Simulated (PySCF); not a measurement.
```xyz
13
charge 0, multiplicity 1
Si    2.3923   -0.0476    0.5444
O     1.1287    0.0182   -0.4803
C    -0.1951   -0.0436   -0.2578
C    -1.1791    0.7666   -0.8924
C    -2.3695    0.3701   -0.3681
O    -2.1982   -0.6149    0.5245
C    -0.8759   -0.8668    0.5924
H     3.4736    0.0232   -0.4223
H     2.3669    1.0969    1.4568
H     2.3749   -1.2785    1.3368
H    -1.0068    1.5206   -1.6315
H    -3.3728    0.7034   -0.5444
H    -0.5433   -1.6471    1.2457
```

Geometry: an image of a reaction path computed with GFN2-xTB, not a minimum.

What structure does this define?

Formula C4H6O2Si. As SMILES it reads `[SiH3]Oc1ccoc1`. Independent rings (smallest set): 1 of 5 members, 1 of them aromatic. Among its groups: Si–H bond, Si–O bond. Coordination: 1 Si tetrahedral; 2 O bent; 4 C trigonal planar.

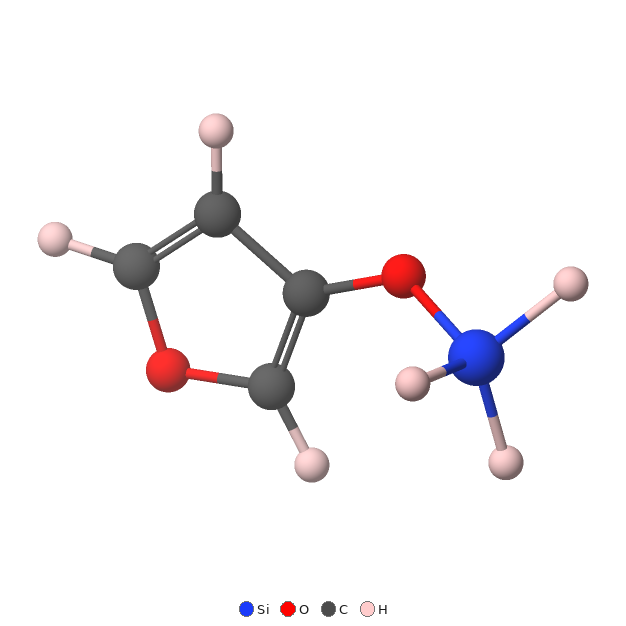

Timing: the PBE0/pcSseg-1 NMR shielding run behind this (13 atoms in its input) took 28 s (wall time) on one thread of Arm Neoverse N1, with a peak memory of 0.8 GiB. The host was shared with other jobs.
